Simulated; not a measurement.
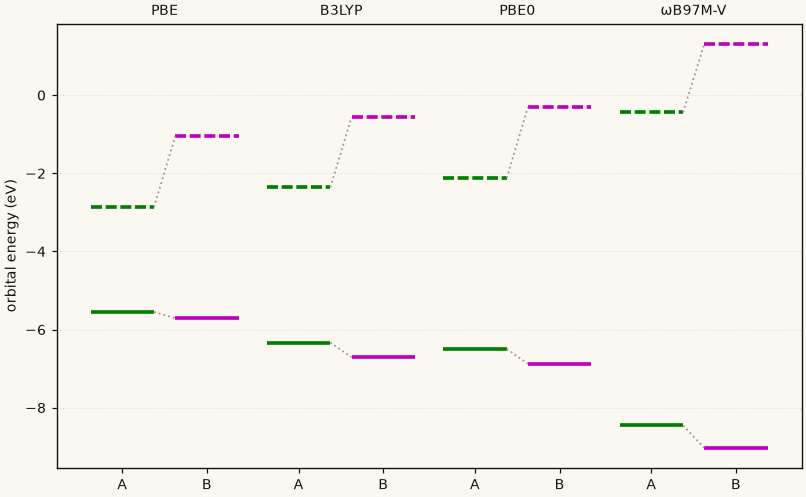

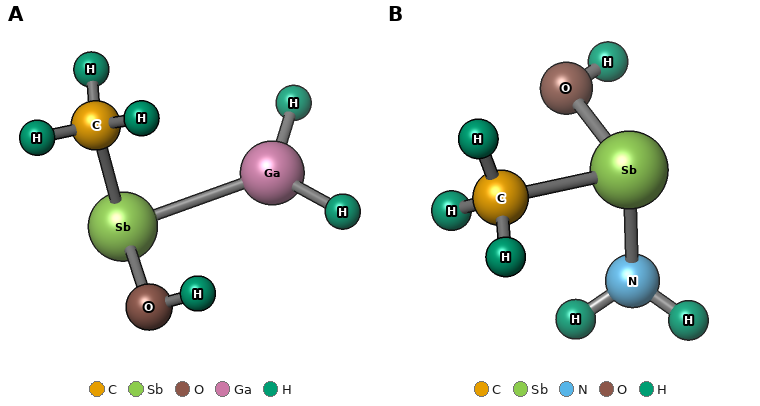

One change: A, CH₆GaOSb (SMILES [CH3][Sb]([OH])[GaH2]), becomes B, CH₆NOSb (SMILES [CH3][Sb]([NH2])[OH]). GaH₂ on Sb is replaced by NH₂. HOMO (solid) and LUMO (dashed) computed in def2-TZVPP at PBE0-D4/def2-TZVP geometries, both minima by their frequencies, gas phase. Empty levels above zero depend strongly on the basis.

What does the change do to HOMO and LUMO?

PBE: the HOMO falls by 0.16 eV, the LUMO rises by 1.82 eV, and the separation goes from 2.68 to 4.65 eV. B3LYP: the HOMO falls by 0.37 eV, the LUMO rises by 1.80 eV, and the separation goes from 3.97 to 6.14 eV. PBE0: the HOMO falls by 0.38 eV, the LUMO rises by 1.81 eV, and the separation goes from 4.38 to 6.57 eV. ωB97M-V: the HOMO falls by 0.57 eV, the LUMO rises by 1.75 eV, and the separation goes from 8.01 to 10.34 eV.

Do the functionals agree on the effect?

They agree on the direction for both levels; the HOMO shift lies between −0.57 and −0.16 eV and the LUMO shift between 1.75 and 1.82 eV, while the separations themselves differ by up to 5.7 eV between functionals.

Note: core potentials past krypton; spin-orbit coupling is left out, and with Sb it can shift these values.
